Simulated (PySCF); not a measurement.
**Run report: Sn⁻, atomic calculation**

Sn⁻, configuration 1s2 2s2 2p6 3s2 3p6 3d10 4s2 4p6 4d10 5s2 5p3, multiplicity 4. Computed at this level: unrestricted PBE, aug-cc-pwCVTZ-DK3, spin-free X2C-1e, Gaussian nucleus (PySCF).

**Input**
```python
from pyscf import gto, scf, dft, mp, cc
import basis_set_exchange as bse
mol = gto.M(atom="Sn 0 0 0", charge=-1, spin=3, symmetry="D2h",
            basis=gto.basis.parse(bse.get_basis("aug-cc-pwCVTZ-DK3", elements=["Sn"], fmt="nwchem")),
            nucmod="G")
mf = dft.UKS(mol, xc="PBE").sfx2c1e()
mf.irrep_nelec = {'Ag': (9, 9), 'B1g': (2, 2), 'B2g': (2, 2), 'B3g': (2, 2), 'B1u': (4, 3), 'B2u': (4, 3), 'B3u': (4, 3)}
mf.kernel()
```

The script is an equivalent of what the driver set up; the driver started from orbitals of its own, so the log can be shorter than this script's would be, and it computed the properties (radii, ⟨L²⟩, response) afterwards. It held the occupations shell by shell, which the script's counts by irreducible representation don't always enforce.

Hardware: 1 CPU thread, shared host.

**The program's output (extracts)**
```
damping factor = 0
level_shift factor = 0
DIIS = <class 'pyscf.scf.diis.CDIIS'>
diis_start_cycle = 1
diis_space = 10
diis_damp = 0
SCF conv_tol = 1e-09
SCF conv_tol_grad = None
number electrons alpha = 27  beta = 24
XC functionals = PBE
    J. P. Perdew, K. Burke, and M. Ernzerhof.,  Phys. Rev. Lett. 77, 3865 (1996)
    J. P. Perdew, K. Burke, and M. Ernzerhof.,  Phys. Rev. Lett. 78, 1396 (1997)
    J. P. Perdew, K. Burke, and M. Ernzerhof.,  Phys. Rev. Lett. 77, 3865 (1996)
    J. P. Perdew, K. Burke, and M. Ernzerhof.,  Phys. Rev. Lett. 78, 1396 (1997)
cycle= 1 E= -6175.92052360254  delta_E= -0.0212  |g|= 0.0581  |ddm|= 0.574
cycle= 2 E= -6175.92060697301  delta_E= -8.34e-05  |g|= 0.0198  |ddm|= 0.0845
cycle= 3 E= -6175.92066828043  delta_E= -6.13e-05  |g|= 0.00456  |ddm|= 0.0487
cycle= 4 E= -6175.92069577689  delta_E= -2.75e-05  |g|= 0.00379  |ddm|= 0.0243
cycle= 5 E= -6175.92070145599  delta_E= -5.68e-06  |g|= 0.000145  |ddm|= 0.00555
cycle= 6 E= -6175.92070149255  delta_E= -3.66e-08  |g|= 2.16e-05  |ddm|= 0.000969
cycle= 7 E= -6175.92070149351  delta_E= -9.52e-10  |g|= 1.05e-06  |ddm|= 0.000128
converged SCF energy = -6175.92070149351  <S^2> = 3.7509324  2S+1 = 4.0004662
```

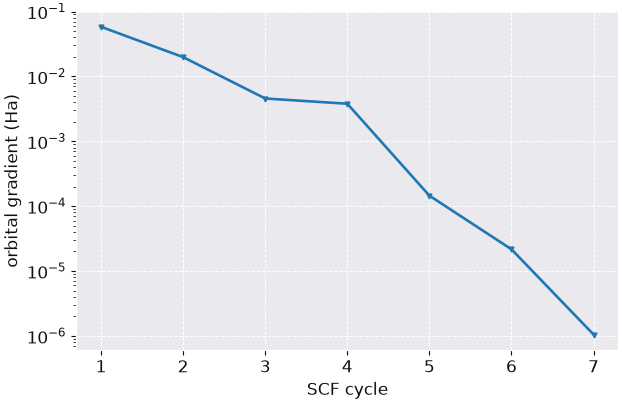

*Convergence: orbital gradient against the SCF cycle.*

The residual falls at every step. It goes from 0.058 to 1.1×10⁻⁶ in 7 steps.

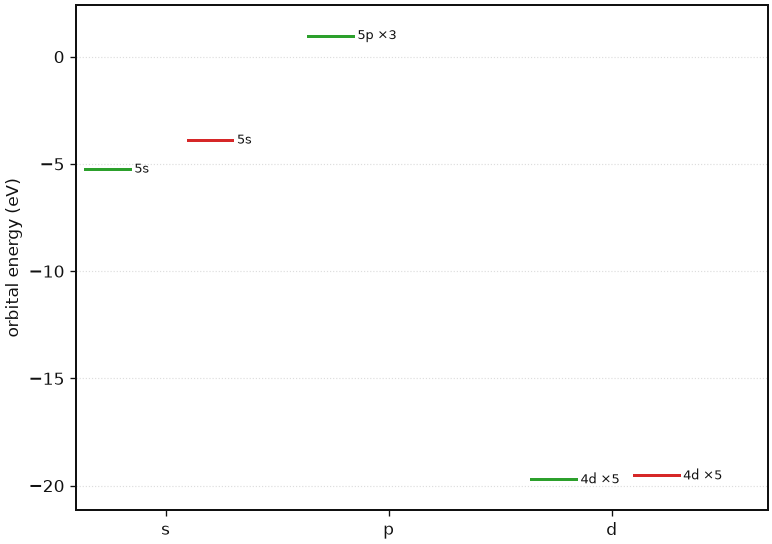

*Orbital energies of the mean field, from the top down to −19.7 eV, by angular momentum, α spin at the left of each column and β at the right; ×n counts the orbitals under one label.*

The highest filled orbital is 5p α at 0.968 eV, the lowest empty one p β at 2.41 eV. A filled level above zero isn't a property of the atom (see the remarks).

**Summary**

```
      quantity                                        value
       outcome  converged; a filled orbital lies above zero
  total energy                           −6175.9207 hartree
          ⟨S²⟩                                        3.751
SCF iterations                                            7
      CPU time                      1.4 s (integrals apart)
```

**Notes**

The highest filled orbital (5p, 0.968 eV) lies above zero. That is common for anions, where the functional's self-interaction leaves the outer electrons unbound; only the finite basis holds them, so such levels depend on it.
